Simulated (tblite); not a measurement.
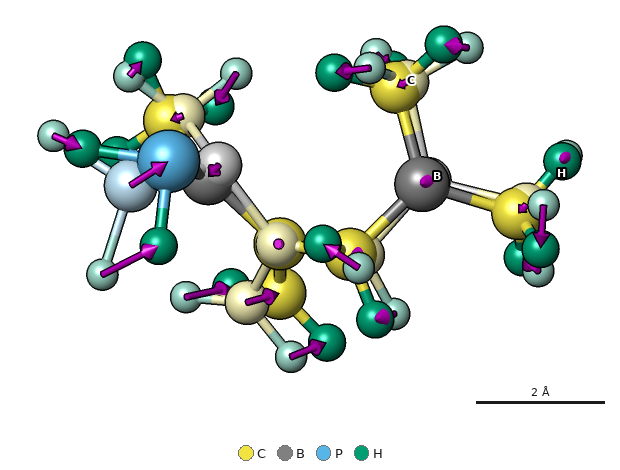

This is a relaxation of C₆H₁₅B₂P. The starting structure is drawn faded, the final one solid; purple arrows show the displacements, at their true length. The two geometries are superimposed by the best rigid fit.

A ball-and-stick model, seen face on.

Method: GFN2-xTB geometry optimisation, gas phase (tblite). 

> Which element moves most?

Hydrogen: up to 1.19 Å, against 0.74 Å for phosphorus.

> What did the optimiser do to the structure, and how much energy did it gain?

An H atom moves most after the best rigid fit: 1.19 Å. By element the largest moves are H 1.19 Å, P 0.74 Å, C 0.67 Å, B 0.34 Å. Some distances before and after: H–P 1.463 → 1.384 Å, B–P 1.956 → 1.895 Å, C–H 1.135 → 1.092 Å, C–C 1.478 → 1.512 Å. Bond angles that change, for instance: B–P–H 111.0° → 98.8°, B–P–H 109.9° → 99.2°, H–P–H 104.3° → 94.6°. Groups turn about C–C by about 30°. The energy falls by 1.616 eV in 170 geometry steps. The run took 4.9 s on 1 thread of Intel(R) Xeon(R) Processor @ 2.50GHz, on a shared host.
